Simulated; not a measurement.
# Au on the B site in BN: how the atoms around it move

Au on the B site in BN, a crystal with space group F4̄3m: charge state +1, in a supercell of 128 atoms whose total spin moment was set to 1 μB. The atoms were relaxed with r²SCAN.

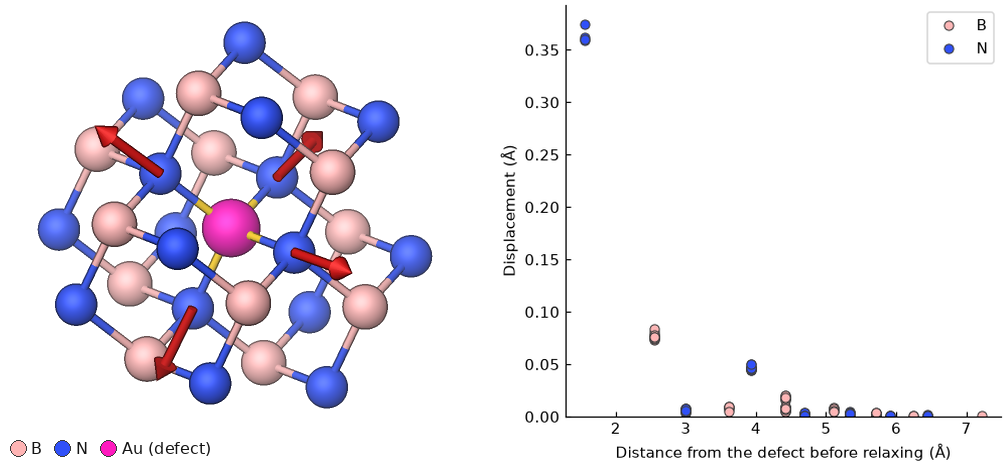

Left: the surroundings of the defect before relaxing, with arrows 4 times as long as the displacements. Right: how far each other atom moves.

The nearest neighbours of the Au atom are four N. Their distance from it grows from 1.56 to 1.93 Å on average. The largest displacement of another atom is 0.37 Å; beyond 5.1 Å, half the shortest distance between a defect and its periodic image, no atom moves by more than 0.01 Å.

The run (relaxation of atoms, r2SCAN, spin-polarised, B63AuN64, 128 atoms, charge +1, k-mesh 1×1×1, cutoff 500 eV) took 7.9 min on 4 threads of Arm Neoverse V1, shared host.
